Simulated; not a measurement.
# NaAl2: structure types compared, part 3 of 4

2 trial structures of NaAl2 are relaxed, then compared.

DFT PBE, scalar-relativistic, plane waves, PAW.

## Step 9: A loose first relaxation (candidate B)

Contents of input.yaml:

```yaml
crystal:
  lattice:
    - [4.5350555726, 0.0, 0.0]
    - [-2.2675277863, 3.9274733336, 0.0]
    - [0.0, 0.0, 2.8828919733]
  atoms:
    - { symbol: Na, position: [0.0, 0.0, 0.0] }
    - { symbol: Al, position: [0.3333333333, 0.6666666667, 0.5] }
    - { symbol: Al, position: [0.6666666667, 0.3333333333, 0.5] }
basis:
  ecutwfc: 420
kpoints:
  mp_grid: { grid: [6, 6, 6] }
hamiltonian:
  xc: pbe
scf:
  occupations: { method: gaussian, width: 0.1 }
  lower_state_search: "off"
output:
  forces: true
  stress: true
  eigenvalues: true
relax:
  adjacent_minimum: "off"
  f_tol: 0.04
  max_steps: 70
  cell: { stress_tol: 0.4 }
```

Launch:

```bash
$ dft run input.yaml --threads 1 --pin off --max-ram 2560MiB --backend cpu --events-out ev --progress --plain --runs-dir out
```

The log of the run:

```text
Warning: RAYON_NUM_THREADS=1 ignored (pool sized by the plan → 1); use --threads N
Engine: dft, aarch64-unknown-linux-gnu
Pseudopotentials: kind: paw
Pseudopotential: Na, paw, valence charge 9, recommended cutoff 420 eV (normal), Na.paw
Pseudopotential: Al, paw, valence charge 3, recommended cutoff 420 eV (normal), Al.paw
Functional definition: PBE
  parameter kappa = 0.804
  parameter beta = 0.06672455060314922
  exchange = pbe_x(kappa = kappa, mu = beta*pi^2/3)
  correlation = pbe_c(beta = beta)
Crystal: 3 atoms, lattice volume = 51.348 Å³
Basis set: ecut = 420 eV, 999 PW (Γ), exchange–correlation on 64×64×40 points (8 copies of the dense FFT grid, shifted against one another)
Bands: 12, of which v1, the nominal top of the filled ones, is band 8 counted from 1 (7 counted from 0)
Symmetry: 24 space group operations
Space group: P6/mmm (ITA 191), of the structure as read, at distance tolerance 3.7e-5 Å
k-points: 28 of 216
Non-local potential: Na, projectors of the file, l = 0: 3, l = 1: 2, l = 2: 1
Non-local potential: Al, projectors of the file, l = 0: 2, l = 1: 2, l = 2: 1
PAW form: soft (Blöchl's): semilocal exchange-correlation on the pseudo side does not see the compensation charge
PAW one-centre angular grid: Na, 110 points (default); XC on 64 Gauss nodes
PAW one-centre angular grid: Al, 110 points (default); XC on 64 Gauss nodes
Initial density: superposition of atomic densities (neutral atoms: chi_scale 0, normalization atom), corrected by the library's trained network
Initial wavefunctions: pseudopotential atomic-orbital guess
Functional: x = pbe(κ = 0.804, μ = 0.2195149727645171), c = pbe(β = 0.06672455060314922)
SCF iter   1: F=—  HF=-2560.638113 eV  |F-HF|=—  |Δ(HF+E_count)|=         —  Δρ=3.73e-3  dr2=9.21e-3  ethr=1.77e-3  ⟨swp⟩=5.4  Hψ=2100  notcnv=0
preconditioner: auto → none  [metal: Δε(μ)=0.044 eV  Ē_g=7.580 eV  σ=0.100 eV  W_gap=0.24  n_scr=8 (ndim 8)  ℏωp=13.7 eV  f_vac=0.000  D(μ)=2.37/eV (n_scr^D=26)  sad-step TF]
SCF iter   2: F=—  HF=-2560.636476 eV  |F-HF|=—  |Δ(HF+E_count)|=   1.64e-3  Δρ=2.35e-3  dr2=3.82e-3  ethr=6.14e-5  ⟨swp⟩=1.0  Hψ=560  notcnv=0
SCF iter   3: F=—  HF=-2560.635540 eV  |F-HF|=—  |Δ(HF+E_count)|=   9.35e-4  Δρ=1.93e-4  dr2=3.64e-5  ethr=2.55e-5  ⟨swp⟩=2.0  Hψ=400  notcnv=0
SCF iter   4: F=—  HF=-2560.635588 eV  |F-HF|=—  |Δ(HF+E_count)|=   4.72e-5  Δρ=5.16e-5  dr2=7.78e-7  ethr=2.43e-7  ⟨swp⟩=2.0  Hψ=415  notcnv=0
iter 5 did not close the SCF: its close was put off for the readings that it lacked (scf_convergence_deferred on its scf_iter line)
SCF iter   5: F=-2560.635587 eV  HF=-2560.635588 eV  |F-HF|=1.03e-7  |Δ(HF+E_count)|=   5.42e-8  Δρ=1.80e-5  dr2=9.44e-8  ethr=5.19e-9  ⟨swp⟩=2.0  Hψ=505  notcnv=0
SCF iter   6: F=-2560.635587 eV  HF=-2560.635587 eV  |F-HF|=3.71e-9  |Δ(HF+E_count)|=   5.66e-8  Δρ=2.53e-6  dr2=8.21e-9  ethr=6.29e-10  ⟨swp⟩=3.8  Hψ=1295  notcnv=0
SCF 1 converged in 6 iterations: F = -2560.635587 eV  dr2 = 8.21e-9
relax step   1: F+E_penalty+E_count = -2560.63558748 eV  Δ(F+E_penalty+E_count) = +0.000e0 eV  max|allowed force component| = 2.236e-17 eV/Å  Δτ_max = 0.0000 Å  P = +11.741 GPa  Ω = 51.348 Å³  (6 SCF iters, dr2 threshold 1.00e-7 eV, accepted)
Crystal: 3 atoms, lattice volume = 57.127 Å³
Basis set: ecut = 420 eV, 1109 PW (Γ), exchange–correlation on 64×64×40 points (8 copies of the dense FFT grid, shifted against one another)
Initial density: handed on by an earlier stage of this run
Initial wavefunctions: those handed on with the density
iter 1 solved again at ethr=2.80e-5 eV; its pass at ethr=3.10e-3 eV (dr2=4.20e-3 eV) is discarded
SCF iter   1: F=—  HF=-2560.924022 eV  |F-HF|=—  |Δ(HF+E_count)|=         —  Δρ=2.36e-3  dr2=4.20e-3  ethr=2.80e-5  ⟨swp⟩=1.0  Hψ=2395  notcnv=0
preconditioner: auto → none  [metal: Δε(μ)=0.027 eV  Ē_g=7.157 eV  σ=0.100 eV  W_gap=0.15  n_scr=8 (ndim 8)  ℏωp=13.0 eV  f_vac=0.000  D(μ)=2.36/eV (n_scr^D=26)]
SCF iter   2: F=—  HF=-2560.921648 eV  |F-HF|=—  |Δ(HF+E_count)|=   2.37e-3  Δρ=1.02e-3  dr2=6.17e-4  ethr=2.80e-5  ⟨swp⟩=1.5  Hψ=380  notcnv=0
SCF iter   3: F=—  HF=-2560.921173 eV  |F-HF|=—  |Δ(HF+E_count)|=   4.75e-4  Δρ=1.71e-4  dr2=1.52e-5  ethr=4.12e-6  ⟨swp⟩=2.0  Hψ=479  notcnv=0
SCF iter   4: F=—  HF=-2560.921205 eV  |F-HF|=—  |Δ(HF+E_count)|=   3.14e-5  Δρ=3.69e-5  dr2=5.27e-7  ethr=1.01e-7  ⟨swp⟩=2.6  Hψ=581  notcnv=0
SCF iter   5: F=-2560.921205 eV  HF=-2560.921205 eV  |F-HF|=3.64e-9  |Δ(HF+E_count)|=   1.30e-7  Δρ=4.48e-6  dr2=7.89e-9  ethr=2.00e-9  ⟨swp⟩=5.0  Hψ=1550  notcnv=0
SCF 2 converged in 5 iterations: F = -2560.921205 eV  dr2 = 7.89e-9
relax step   2: F+E_penalty+E_count = -2560.92120472 eV  Δ(F+E_penalty+E_count) = -2.856e-1 eV  max|allowed force component| = 2.968e-17 eV/Å  Δτ_max = 0.0000 Å  P = +4.049 GPa  Ω = 57.127 Å³  energy of the carried Pulay correction = -1.464e-3 eV  (5 SCF iters, dr2 threshold 3.00e-7 eV, accepted)
Crystal: 3 atoms, lattice volume = 60.760 Å³
Basis set: ecut = 420 eV, 1217 PW (Γ), exchange–correlation on 64×64×40 points (8 copies of the dense FFT grid, shifted against one another)
iter 1 solved again at ethr=3.95e-5 eV; its pass at ethr=3.10e-3 eV (dr2=5.92e-3 eV) is discarded
SCF iter   1: F=—  HF=-2561.013814 eV  |F-HF|=—  |Δ(HF+E_count)|=         —  Δρ=2.27e-3  dr2=5.96e-3  ethr=3.95e-5  ⟨swp⟩=1.0  Hψ=2357  notcnv=0
preconditioner: auto → none  [metal: Δε(μ)=0.091 eV  Ē_g=6.931 eV  σ=0.100 eV  W_gap=0.46  n_scr=8 (ndim 8)  ℏωp=12.6 eV  f_vac=0.000  D(μ)=1.45/eV (n_scr^D=8)]
SCF iter   2: F=—  HF=-2561.011741 eV  |F-HF|=—  |Δ(HF+E_count)|=   2.07e-3  Δρ=7.03e-4  dr2=4.75e-4  ethr=3.95e-5  ⟨swp⟩=1.1  Hψ=344  notcnv=0
SCF iter   3: F=—  HF=-2561.011572 eV  |F-HF|=—  |Δ(HF+E_count)|=   1.69e-4  Δρ=1.09e-4  dr2=7.74e-6  ethr=3.17e-6  ⟨swp⟩=2.1  Hψ=418  notcnv=0
SCF iter   4: F=—  HF=-2561.011587 eV  |F-HF|=—  |Δ(HF+E_count)|=   1.48e-5  Δρ=3.65e-5  dr2=8.04e-7  ethr=2.00e-9  ⟨swp⟩=6.5  Hψ=1817  notcnv=0
SCF iter   5: F=-2561.011587 eV  HF=-2561.011587 eV  |F-HF|=1.72e-8  |Δ(HF+E_count)|=   3.25e-7  Δρ=5.93e-6  dr2=3.59e-8  ethr=2.00e-9  ⟨swp⟩=5.0  Hψ=1378  notcnv=0
SCF 3 converged in 5 iterations: F = -2561.011587 eV  dr2 = 3.59e-8
relax step   3: F+E_penalty+E_count = -2561.01158657 eV  Δ(F+E_penalty+E_count) = -9.038e-2 eV  max|allowed force component| = 8.327e-17 eV/Å  Δτ_max = 0.0000 Å  P = +1.194 GPa  Ω = 60.760 Å³  energy of the carried Pulay correction = -2.339e-3 eV  (5 SCF iters, dr2 threshold 3.00e-7 eV, accepted)
Crystal: 3 atoms, lattice volume = 62.876 Å³
Basis set: ecut = 420 eV, 1265 PW (Γ), exchange–correlation on 64×64×40 points (8 copies of the dense FFT grid, shifted against one another)
iter 1 solved again at ethr=4.03e-5 eV; its pass at ethr=3.10e-3 eV (dr2=6.04e-3 eV) is discarded
SCF iter   1: F=—  HF=-2561.043419 eV  |F-HF|=—  |Δ(HF+E_count)|=         —  Δρ=2.37e-3  dr2=6.10e-3  ethr=4.03e-5  ⟨swp⟩=1.0  Hψ=2378  notcnv=0
preconditioner: auto → none  [metal: Δε(μ)=0.071 eV  Ē_g=6.817 eV  σ=0.100 eV  W_gap=0.37  n_scr=8 (ndim 8)  ℏωp=12.4 eV  f_vac=0.000  D(μ)=1.44/eV (n_scr^D=8)]
SCF iter   2: F=—  HF=-2561.041475 eV  |F-HF|=—  |Δ(HF+E_count)|=   1.94e-3  Δρ=7.75e-4  dr2=5.88e-4  ethr=4.03e-5  ⟨swp⟩=1.3  Hψ=357  notcnv=0
SCF iter   3: F=—  HF=-2561.041312 eV  |F-HF|=—  |Δ(HF+E_count)|=   1.62e-4  Δρ=6.77e-5  dr2=3.02e-6  ethr=3.92e-6  ⟨swp⟩=2.0  Hψ=413  notcnv=0
SCF iter   4: F=—  HF=-2561.041338 eV  |F-HF|=—  |Δ(HF+E_count)|=   2.55e-5  Δρ=2.09e-5  dr2=2.01e-7  ethr=2.00e-9  ⟨swp⟩=6.7  Hψ=1848  notcnv=0
SCF iter   5: F=-2561.041338 eV  HF=-2561.041338 eV  |F-HF|=6.10e-9  |Δ(HF+E_count)|=   5.91e-8  Δρ=3.81e-6  dr2=1.50e-8  ethr=1.34e-9  ⟨swp⟩=2.6  Hψ=1165  notcnv=0
SCF 4 converged in 5 iterations: F = -2561.041338 eV  dr2 = 1.50e-8
relax step   4: F+E_penalty+E_count = -2561.04133777 eV  Δ(F+E_penalty+E_count) = -2.975e-2 eV  max|allowed force component| = 5.551e-17 eV/Å  Δτ_max = 0.0000 Å  P = +0.193 GPa  Ω = 62.876 Å³  energy of the carried Pulay correction = -2.856e-3 eV  (5 SCF iters, dr2 threshold 3.00e-7 eV, accepted)
Crystal: 3 atoms, lattice volume = 63.224 Å³
iter 1 solved again at ethr=5.58e-7 eV; its pass at ethr=3.10e-3 eV (dr2=8.36e-5 eV) is discarded
SCF iter   1: F=—  HF=-2561.041890 eV  |F-HF|=—  |Δ(HF+E_count)|=         —  Δρ=2.99e-4  dr2=9.20e-5  ethr=5.58e-7  ⟨swp⟩=2.0  Hψ=2287  notcnv=0
preconditioner: auto → none  [metal: Δε(μ)=0.063 eV  Ē_g=6.792 eV  σ=0.100 eV  W_gap=0.34  n_scr=8 (ndim 8)  ℏωp=12.4 eV  f_vac=0.000  D(μ)=1.50/eV (n_scr^D=8)]
SCF iter   2: F=—  HF=-2561.041890 eV  |F-HF|=—  |Δ(HF+E_count)|=   6.13e-7  Δρ=9.23e-5  dr2=7.69e-6  ethr=5.58e-7  ⟨swp⟩=1.5  Hψ=370  notcnv=0
SCF iter   3: F=-2561.041888 eV  HF=-2561.041888 eV  |F-HF|=1.02e-10  |Δ(HF+E_count)|=   2.24e-6  Δρ=1.07e-5  dr2=5.11e-8  ethr=2.00e-9  ⟨swp⟩=2.9  Hψ=1130  notcnv=0
SCF 5 converged in 3 iterations: F = -2561.041888 eV  dr2 = 5.11e-8
relax step   5: F+E_penalty+E_count = -2561.04188818 eV  Δ(F+E_penalty+E_count) = -5.504e-4 eV  max|allowed force component| = 9.252e-17 eV/Å  Δτ_max = 0.0000 Å  P = +0.024 GPa  Ω = 63.224 Å³  energy of the carried Pulay correction = -2.938e-3 eV  (3 SCF iters, dr2 threshold 3.00e-7 eV, accepted)
Basis set: ecut = 420 eV, 1265 PW (Γ), exchange–correlation on 64×64×48 points (8 copies of the dense FFT grid, shifted against one another)
Initial wavefunctions: pseudopotential atomic-orbital guess (no wavefunctions were taken with the density)
iter 1 solved again at ethr=3.16e-7 eV; its pass at ethr=3.10e-3 eV (dr2=4.75e-5 eV) is discarded
SCF iter   1: F=—  HF=-2561.051982 eV  |F-HF|=—  |Δ(HF+E_count)|=         —  Δρ=6.51e-4  dr2=1.98e-5  ethr=3.16e-7  ⟨swp⟩=2.3  Hψ=2874  notcnv=0
preconditioner: auto → none  [metal: Δε(μ)=0.064 eV  Ē_g=6.791 eV  σ=0.100 eV  W_gap=0.34  n_scr=8 (ndim 8)  ℏωp=12.4 eV  f_vac=0.000  D(μ)=1.51/eV (n_scr^D=8)]
SCF iter   2: F=—  HF=-2561.053645 eV  |F-HF|=—  |Δ(HF+E_count)|=   1.66e-3  Δρ=3.18e-4  dr2=3.36e-6  ethr=1.32e-7  ⟨swp⟩=2.0  Hψ=521  notcnv=0
SCF iter   3: F=—  HF=-2561.054101 eV  |F-HF|=—  |Δ(HF+E_count)|=   4.55e-4  Δρ=8.98e-5  dr2=3.01e-7  ethr=2.24e-8  ⟨swp⟩=2.2  Hψ=522  notcnv=0
SCF iter   4: F=—  HF=-2561.054134 eV  |F-HF|=—  |Δ(HF+E_count)|=   3.32e-5  Δρ=3.98e-6  dr2=7.07e-9  ethr=2.00e-9  ⟨swp⟩=2.0  Hψ=547  notcnv=0
SCF iter   5: F=-2561.054134 eV  HF=-2561.054134 eV  |F-HF|=2.73e-10  |Δ(HF+E_count)|=   1.48e-8  Δρ=7.79e-7  dr2=3.52e-10  ethr=1.28e-11  ⟨swp⟩=4.3  Hψ=1136  notcnv=0
SCF 6 converged in 5 iterations: F = -2561.054134 eV  dr2 = 3.52e-10
relax step   6: F+E_penalty+E_count = -2561.05413411 eV  Δ(F+E_penalty+E_count) = -1.225e-2 eV  max|allowed force component| = 9.252e-17 eV/Å  Δτ_max = 0.0000 Å  P = +0.266 GPa  Ω = 63.224 Å³  stress off target by 5.74e-1 GPa  SCF on the basis re-selected at this cell (its energy is not comparable with the rows above)  (5 SCF iters)
basis re-selected at this cell: Δ(F+E_penalty+E_count) = -1.225e-2 eV, ΔP = +0.242 GPa vs the last step (what re-selecting the basis moved, of the pressure what is left beyond the Pulay correction that the steps carried, after the strain that the cell walked since its last selection, with what the two solves' SCF thresholds leave and, on support functions, any second-order correction that the steps lacked; it is no measure of the basis error at this ecutwfc). The dense FFT grid was sized anew with the basis: this SCF ran on 32×32×24 points, the steps before it on 32×32×20, so part of this shift can come from that change (see relax.cell in the input reference). This SCF's stress stands 5.74e-1 GPa from its target on what of the cell is left free (relax.cell.stress_tol is 4.00e-1 GPa) and its largest allowed force component is 9.25e-17 eV/Å (relax.f_tol is 4.00e-2 eV/Å): not within both, so this SCF does not close the relaxation
Crystal: 3 atoms, lattice volume = 63.799 Å³
Basis set: ecut = 420 eV, 1277 PW (Γ), exchange–correlation on 64×64×48 points (8 copies of the dense FFT grid, shifted against one another)
iter 1 solved again at ethr=1.84e-6 eV; its pass at ethr=3.10e-3 eV (dr2=2.76e-4 eV) is discarded
SCF iter   1: F=—  HF=-2561.055570 eV  |F-HF|=—  |Δ(HF+E_count)|=         —  Δρ=5.23e-4  dr2=2.84e-4  ethr=1.84e-6  ⟨swp⟩=2.0  Hψ=2344  notcnv=0
preconditioner: auto → none  [metal: Δε(μ)=0.031 eV  Ē_g=6.765 eV  σ=0.100 eV  W_gap=0.17  n_scr=8 (ndim 8)  ℏωp=12.3 eV  f_vac=0.000  D(μ)=1.46/eV (n_scr^D=8)]
SCF iter   2: F=—  HF=-2561.055489 eV  |F-HF|=—  |Δ(HF+E_count)|=   8.17e-5  Δρ=1.68e-4  dr2=2.49e-5  ethr=1.84e-6  ⟨swp⟩=1.4  Hψ=356  notcnv=0
SCF iter   3: F=-2561.055482 eV  HF=-2561.055482 eV  |F-HF|=5.53e-9  |Δ(HF+E_count)|=   6.36e-6  Δρ=1.88e-5  dr2=1.54e-7  ethr=2.00e-9  ⟨swp⟩=4.1  Hψ=1715  notcnv=0
SCF 7 converged in 3 iterations: F = -2561.055482 eV  dr2 = 1.54e-7
relax step   7: F+E_penalty+E_count = -2561.05548215 eV  Δ(F+E_penalty+E_count) = -1.348e-3 eV  max|allowed force component| = 8.153e-17 eV/Å  Δτ_max = 0.0000 Å  P = +0.037 GPa  Ω = 63.799 Å³  energy of the carried Pulay correction = -1.093e-4 eV  (3 SCF iters, dr2 threshold 3.00e-7 eV, accepted)
iter 1 solved again at ethr=1.22e-7 eV; its pass at ethr=3.10e-3 eV (dr2=1.83e-5 eV) is discarded
SCF iter   1: F=—  HF=-2561.055357 eV  |F-HF|=—  |Δ(HF+E_count)|=         —  Δρ=1.97e-4  dr2=6.53e-7  ethr=1.22e-7  ⟨swp⟩=2.7  Hψ=2911  notcnv=0
preconditioner: auto → none  [metal: Δε(μ)=0.032 eV  Ē_g=6.764 eV  σ=0.100 eV  W_gap=0.18  n_scr=8 (ndim 8)  ℏωp=12.3 eV  f_vac=0.000  D(μ)=1.48/eV (n_scr^D=8)]
SCF iter   2: F=—  HF=-2561.055529 eV  |F-HF|=—  |Δ(HF+E_count)|=   1.72e-4  Δρ=9.84e-5  dr2=1.59e-7  ethr=4.36e-9  ⟨swp⟩=2.0  Hψ=501  notcnv=0
SCF iter   3: F=—  HF=-2561.055583 eV  |F-HF|=—  |Δ(HF+E_count)|=   5.40e-5  Δρ=3.84e-6  dr2=4.46e-9  ethr=1.06e-9  ⟨swp⟩=2.0  Hψ=507  notcnv=0
SCF iter   4: F=-2561.055583 eV  HF=-2561.055583 eV  |F-HF|=2.51e-10  |Δ(HF+E_count)|=   5.43e-8  Δρ=7.56e-7  dr2=3.47e-10  ethr=1.28e-11  ⟨swp⟩=4.7  Hψ=1309  notcnv=0
SCF 8 converged in 4 iterations: F = -2561.055583 eV  dr2 = 3.47e-10
relax step   8: F+E_penalty+E_count = -2561.05558339 eV  Δ(F+E_penalty+E_count) = -1.012e-4 eV  max|allowed force component| = 8.153e-17 eV/Å  Δτ_max = 0.0000 Å  P = +0.037 GPa  Ω = 63.799 Å³  stress off target by 1.51e-1 GPa  SCF on the basis re-selected at this cell (its energy is not comparable with the rows above)  (4 SCF iters)
basis re-selected at this cell: Δ(F+E_penalty+E_count) = -1.012e-4 eV, ΔP = -0.000 GPa vs the last step (what re-selecting the basis moved, of the pressure what is left beyond the Pulay correction that the steps carried, after the strain that the cell walked since its last selection, with what the two solves' SCF thresholds leave and, on support functions, any second-order correction that the steps lacked; it is no measure of the basis error at this ecutwfc). This SCF's stress stands 1.51e-1 GPa from its target on what of the cell is left free (relax.cell.stress_tol is 4.00e-1 GPa) and its largest allowed force component is 8.15e-17 eV/Å (relax.f_tol is 4.00e-2 eV/Å): within both
SCF converged after 4 iterations
Free energy (F): -2561.055583 eV
Harris-Foulkes:  -2561.055583 eV  (|F-HF|=2.51e-10)
Internal energy: -2561.048159 eV  (E = F + TS)
E sigma→0 (E₀):  -2561.051871 eV
Entropy (-TS):   -0.007425 eV (-2.475 meV/atom)
Fermi energy:    4.922510 eV
--- Per-component energies (eV) ---
  E_band       = -198.025560
  E_kinetic    = 162.437901
  E_local      = -1436.354018  (includes V_loc(G=0)·N_el)
  E_nonlocal   = 136.820734
  E_hartree    = 545.578827
  E_xc         = -116.254868
  E_vxc        = -105.098030  (∫ρ·V_xc dr)
  E_paw        = -1197.808764  (= ΣΔE_a)
  E_vpaw       = -46.989819  (= ΣTr[D̂ρ^β])
  E_aug_tail   = -0.000033  (compensation charges beyond the density's cutoff)
  E_ewald      = -655.467938
  E_smearing   = -0.007425  (= −TS)
  E_closure    = 0.000000  (closes the sum)
  Σ components = -2561.055583   (vs F -2561.055583, Δ=0.00e0)
--- Forces (eV/Å), atoms counted from 1 ---
  atom   1  Na     0.00000000     0.00000000     0.00000000
  atom   2  Al     0.00000000     0.00000000    -0.00000000
  atom   3  Al    -0.00000000    -0.00000000     0.00000000
  max |Σ_I F_I| component: 9.25e-18 eV/Å
--- Stress (GPa, compression-positive) ---
       -0.020370       0.000000       0.000000
        0.000000      -0.020370       0.000000
        0.000000       0.000000       0.151222
  P = ⅓ Tr σ = 0.0368 GPa (0.368 kbar)
--- Band table (eV; the first three rows and the last of 28) ---
  k-point 0: bands = ["-47.1825", "-19.1088", "-19.1088", "-19.0995", "-3.2610", "4.2994", "4.2994", "4.9526", "6.5793", "6.5793", "8.8110", "9.0935"]
  k-point 1: bands = ["-47.1817", "-19.1146", "-19.1070", "-19.1070", "-2.9214", "4.5838", "4.5838", "5.3081", "5.8374", "6.8430", "6.8430", "10.0431"]
  k-point 2: bands = ["-47.1803", "-19.1446", "-19.1033", "-19.1033", "-1.9662", "2.9416", "5.3425", "5.3425", "6.3610", "7.5461", "7.5461", "10.3724"]
  k-point 27: bands = ["-47.1796", "-19.1584", "-19.1038", "-19.1038", "1.2146", "1.2146", "3.3168", "3.5785", "3.5785", "6.7679", "10.4167", "10.8619"]
--- Relaxed structure (6 steps of the walk, 6 accepted, 2 SCFs on fresh bases) ---
  F+E_penalty+E_count = -2561.05558339 eV   max|allowed force component| = 8.153e-17 eV/Å   (the final SCF, on the basis selected at the relaxed cell)
  cell:  # Å, volume = 63.7985 Å³
    - [4.679438795301693, -1.2532770427860326e-33, -2.3498944552238106e-34]
    - [-2.3397193976508466, 4.052512872185716, -1.2392174735294856e-33]
    - [-2.4896761662136224e-34, -9.958704664854491e-34, 3.3642828142710046]
  atoms:
    - { symbol: Na, position: [-1.0776038523025378e-34, 6.75966634228535e-35, -2.0590230357872116e-84] }
    - { symbol: Al, position: [0.3333333333333333, 0.6666666666666666, 0.5] }
    - { symbol: Al, position: [0.6666666666666666, 0.3333333333333333, 0.5] }
```

Run time: 11 s. Hardware: 1 thread of Arm Neoverse V1, shared host; peak memory 0.3 GiB.

Relaxation path:

| step | E - E(step 1) (eV/cell) | largest force component (eV/Å) | pressure (GPa) | volume (Å³) |
| --- | --- | --- | --- | --- |
| 1 | 0.0000 | 0.0000 | 11.74 | 51.35 |
| 2 | -0.2856 | 0.0000 | 4.05 | 57.13 |
| 3 | -0.3760 | 0.0000 | 1.19 | 60.76 |
| 4 | -0.4058 | 0.0000 | 0.19 | 62.88 |
| 5 | -0.4063 | 0.0000 | 0.02 | 63.22 |
| 6 | -0.4185 | 0.0000 | 0.27 | 63.22 |
| 7 | -0.4199 | 0.0000 | 0.04 | 63.80 |
| 8 | -0.4200 | 0.0000 | 0.04 | 63.80 |

Step 1 is the start. Steps 6, 8 each repeat the geometry before them on a plane-wave basis chosen anew, so the energy can jump there without any move.

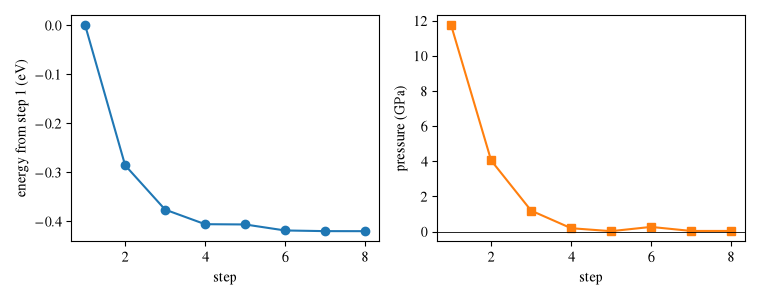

Energy and pressure along the relaxation.

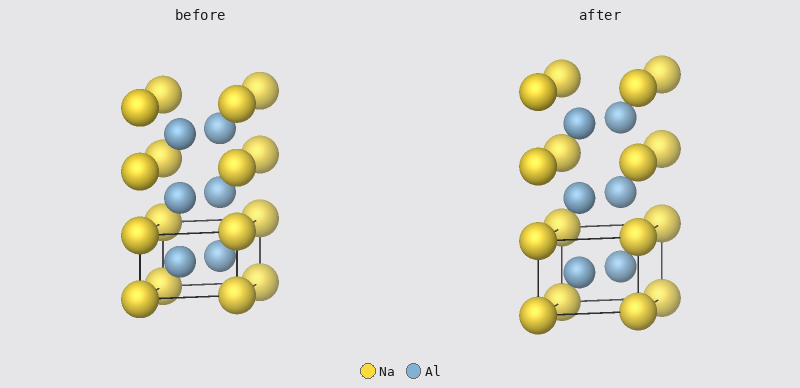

Before and after, at one scale.

|  | before | after | change |
| --- | --- | --- | --- |
| a (Å) | 4.535 | 4.679 | +3.2 % |
| b (Å) | 4.535 | 4.679 | +3.2 % |
| c (Å) | 2.883 | 3.364 | +16.7 % |
| volume (Å³/atom) | 17.12 | 21.27 | +24.2 % |
| shortest distance (Å) | 2.618 | 2.702 | +3.2 % |
| space group (0.01 Å) | P6/mmm | P6/mmm | same |

Forces and stress were held to the start's 24 operations: a distortion of lower symmetry was not tested.

(Continued in part 4 of 4.)
